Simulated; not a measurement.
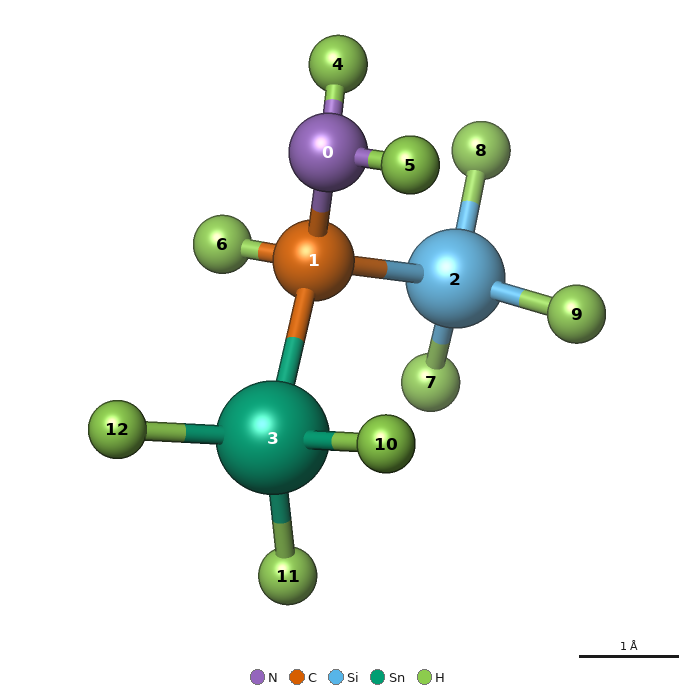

The picture shows the input geometry. Atoms are numbered from 0, in the order of the input.

The calculation was set up as follows.

```yaml
crystal:
  periodic: [false, false, false]
  atoms:
    - {symbol: N, position_ang: [1.147855, 1.275532, -0.045280]}
    - {symbol: C, position_ang: [0.341132, 0.162407, 0.476287]}
    - {symbol: Si, position_ang: [-1.491217, 0.539503, 0.645151]}
    - {symbol: Sn, position_ang: [0.759477, -1.556668, -0.774373]}
    - {symbol: H, position_ang: [1.073801, 2.090324, 0.554603]}
    - {symbol: H, position_ang: [0.825026, 1.558693, -0.963157]}
    - {symbol: H, position_ang: [0.743843, -0.127453, 1.452909]}
    - {symbol: H, position_ang: [-2.240738, -0.583053, 1.275428]}
    - {symbol: H, position_ang: [-1.685027, 1.773757, 1.461139]}
    - {symbol: H, position_ang: [-2.062713, 0.796532, -0.707365]}
    - {symbol: H, position_ang: [0.636255, -1.032632, -2.397514]}
    - {symbol: H, position_ang: [-0.367399, -2.812526, -0.496274]}
    - {symbol: H, position_ang: [2.340002, -2.119015, -0.466855]}
basis:
  gaussian: {orbitals: def2-SVP}
hamiltonian: {xc: {name: BLYP}}
md: {timestep: 2 fs, n_steps: 20, ensemble: nve, temperature: 300, initial_velocities: maxwell_boltzmann, seed: 69}
```

It was started with:

```sh
dft run in.yaml --threads 4 --pin off --events-out ev --progress --plain --max-ram 10444MiB
```

Output (its end):

```
mean field -16373.11844086 eV, -601.7010046035 hartree, gradient 2.6e-5 eV, S^2 0.000000; 1 other end points of the search recorded, 0 dependent functions left out
the calculation of the forces begins
reference -16373.11886457 eV, -601.7010201745 hartree; 29, 29 occupied and 88, 88 virtual orbitals, 1339 factors
md step    20: t =    40.00 fs  T =   161.0 K  F+E_penalty+E_count = -16373.11844086 eV  E_kin = 0.228887 eV  conserved = -16372.88955393 eV  (29 SCF iters)
Total energy: -16373.11886457 eV, -601.7010201745 hartree
Atom 0 at     1.165948     1.271490    -0.079393 Å, force    -0.191077     1.741896     0.850089 eV/Å
Atom 1 at     0.345963     0.202020     0.547661 Å, force    -1.268717     0.108953    -1.656087 eV/Å
Atom 2 at    -1.597695     0.594979     0.713510 Å, force     1.071271     0.937402    -0.429711 eV/Å
Atom 3 at     0.780545    -1.580708    -0.795644 Å, force     0.637882     0.798363     0.850694 eV/Å
Atom 4 at     1.191531     2.131447     0.592534 Å, force    -0.061018    -1.374477    -1.373225 eV/Å
Atom 5 at     0.785071     1.617462    -0.995968 Å, force     0.121842    -0.273347     0.778810 eV/Å
Atom 6 at     0.726730     0.074858     1.543059 Å, force     0.497704    -0.576069     1.047163 eV/Å
Atom 7 at    -2.401714    -0.248509     1.637994 Å, force    -0.082610    -0.264249     0.120131 eV/Å
Atom 8 at    -1.581982     2.040469     1.250601 Å, force    -0.276972    -0.447369    -0.191084 eV/Å
Atom 9 at    -2.226386     0.589302    -0.681468 Å, force     0.107931     0.010901     0.416857 eV/Å
Atom 10 at     1.094711    -0.871938    -2.315994 Å, force    -0.139009     0.095860    -0.405840 eV/Å
Atom 11 at    -0.460164    -2.721909    -0.804605 Å, force    -0.458978    -0.518655    -0.066103 eV/Å
Atom 12 at     2.311857    -2.196924    -0.289313 Å, force     0.041751    -0.239208     0.058304 eV/Å
Dipole moment:    -0.089682     0.107281     0.066386 e Å
```

Self-consistency was reached.

Cost: the run behind this (13 atoms in its input) took 28 s on 4 threads of Arm Neoverse V2. The host was shared with other jobs. The program was a development build.
